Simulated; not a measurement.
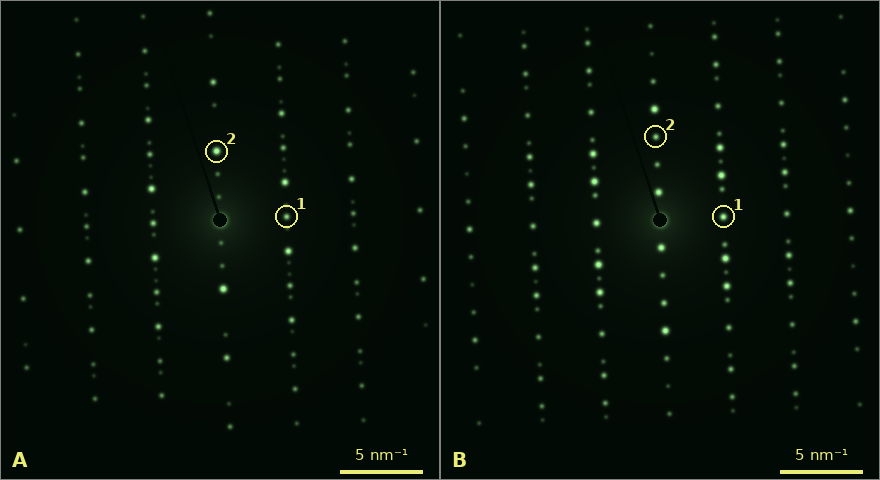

Kinematic electron diffraction patterns (200 kV, B = 0.5 Å², same scale) along [100] of the run's own cell, for the start and the end of one relaxation of Pd2Au with DFT, PAW plane waves, pbe. k mesh 13×13×3. The start is a generated model structure, and the relaxation ends in the nearest stationary point of its symmetry, not necessarily the ground state. Spot 1 is 0 -1 0 and spot 2 is 0 0 -6 in both.

Start structure:

```yaml
crystal:
  lattice:
    - [1.48110, 2.56533, 0.00000]
    - [-1.48110, 2.56533, 0.00000]
    - [0.00000, 0.00000, 11.75449]
  atoms:
    - { symbol: Au, position: [0.33330, 0.33340, 0.25000] }
    - { symbol: Au, position: [0.66660, 0.66670, 0.75000] }
    - { symbol: Pd, position: [0.33330, 0.33340, 0.62500] }
    - { symbol: Pd, position: [0.66660, 0.66670, 0.12500] }
    - { symbol: Pd, position: [0.33330, 0.33340, 0.87500] }
    - { symbol: Pd, position: [0.66670, 0.66670, 0.37500] }
```

Q: Which pattern belongs to the start structure, and which to the relaxed one?

A: B is the start: its cell gives d(1) = 2.565 Å, d(2) = 1.959 Å and an angle of 90.0°. A is the relaxed structure, with d(1) = 2.441 Å (-4.9 %), d(2) = 2.362 Å (+20.6 %) and 90.0°.

Q: Name reflections whose intensity changes strongly on relaxation.

A: 0 0 8, 0 2 5, 0 1 -8 fade out of sight; 0 1 -9, 0 2 9, 0 1 -15 come into sight; 0 1 5 goes from 70 to 0.25 % of the strongest spot; 0 0 2 goes from 75 to 2.1 % of the strongest spot; 0 0 12 goes from 0.86 to 25 % of the strongest spot.

Q: What did the relaxation do to the structure and the energy?

A: The volume changed by +9.1 % to 16.25 Å³ an atom; with the mean shift removed, the atoms moved by up to 0.62 Å relative to the cell; the space group stayed P6_3/mmc (No. 194); the free energy fell by 2500 meV an atom. Relaxed cell: a = 2.818 Å, b = 2.818 Å, c = 14.172 Å, α = 90.00°, β = 90.00°, γ = 60.00°.

Timing: the run behind this (6 atoms in its input) took 83 s on 2 threads of Intel Xeon Platinum 8488C (Sapphire Rapids). Command: `dft run input.yaml --threads 2 --pin off --max-ram 3584MiB --backend cpu --events-out ev --progress --plain --runs-dir out`. The host was shared, so the time is rough. The program was a development build.
